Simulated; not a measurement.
## Geometry relaxation, with input and output: Al₅GaP₆

Al₅GaP₆ (P-4m2, 12 atoms in the cell), set up with DFT, PBE, plane waves, PAW, Ueff = 30 eV on Al f.

The structure was made by a generator, so it may or may not be a known phase.

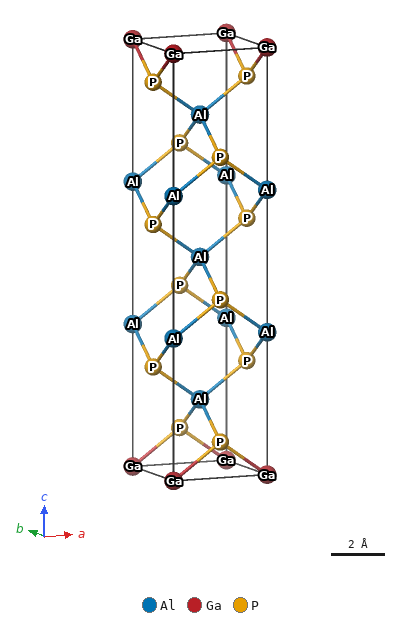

*The input geometry (ball-and-stick view of the cell of the calculation, seen slightly off an axis).*

The input:
```yaml
crystal:
  lattice:
    - [3.8950960843, 0.0, 0.0]
    - [0.0, 3.8950960843, 0.0]
    - [0.0, 0.0, 16.4908223588]
  atoms:
    - { symbol: Al, position: [0.5, 0.5, 0.8333626665] }
    - { symbol: Al, position: [0.0, 0.0, 0.6667022078] }
    - { symbol: Al, position: [0.5, 0.5, 0.5] }
    - { symbol: Al, position: [0.0, 0.0, 0.3332977922] }
    - { symbol: Al, position: [0.5, 0.5, 0.1666373335] }
    - { symbol: Ga, position: [0.0, 0.0, 0.0] }
    - { symbol: P, position: [0.5, 0.0, 0.7500572326] }
    - { symbol: P, position: [0.0, 0.5, 0.583344085] }
    - { symbol: P, position: [0.5, 0.0, 0.416655915] }
    - { symbol: P, position: [0.0, 0.5, 0.2499427674] }
    - { symbol: P, position: [0.5, 0.0, 0.0836843068] }
    - { symbol: P, position: [0.0, 0.5, 0.9163156932] }
basis:
  ecutwfc: 420
kpoints:
  mp_grid: { grid: [8, 8, 2] }
hamiltonian:
  xc: pbe
  hubbard: { sites: [{ species: Al, l: f, u_eff: 30.0 }] }
scf:
  occupations: { method: gaussian, width: 0.02 }
  max_iter: 80
output:
  forces: true
  eigenvalues: true
  stress: true
relax:
  adjacent_minimum: "off"
  f_tol: 0.01
  max_steps: 80
  cell: { stress_tol: 0.05 }
```

Command:
```bash
dft run input.yaml --threads 1 --pin off --max-ram 2560MiB --backend cpu --events-out ev --progress --plain --runs-dir out
```

Log:
```
Error: inconsistent input (hamiltonian.hubbard.sites[].l, hamiltonian.hubbard.sites[].shell): the file of Al doesn't list 4f, and it can't be added: PBE doesn't bind the shell 4f of the free atom, whose level lies at +1.02 eV. Type an atom or ion with it (hamiltonian.pseudopotentials.projection_atoms), take another file or name another shell
```

What the run reported:

| quantity | value |
| --- | --- |
| outcome | refused by the program |
| space group (tolerance 0.01 Å) | P-4m2 (115) |
| hardware | 1 thread of Arm Neoverse V2, 24 GiB of memory available, shared host |

What went wrong:

The input was spoiled on purpose: a U on a shell that isn't there (`hamiltonian.hubbard`). The program refused the input: “inconsistent input (hamiltonian.hubbard.sites[].l, hamiltonian.hubbard.sites[].shell): the file of Al doesn't list 4f, and it can't be added: PBE doesn't bind the shell 4f of the free atom, whose level lies at +1.02 eV …”

Time and hardware: the run behind this (12 atoms in its input) lasted 0.12 s of wall time on one thread of Arm Neoverse V2. The machine was shared, so the time is rough. The program was a development build.
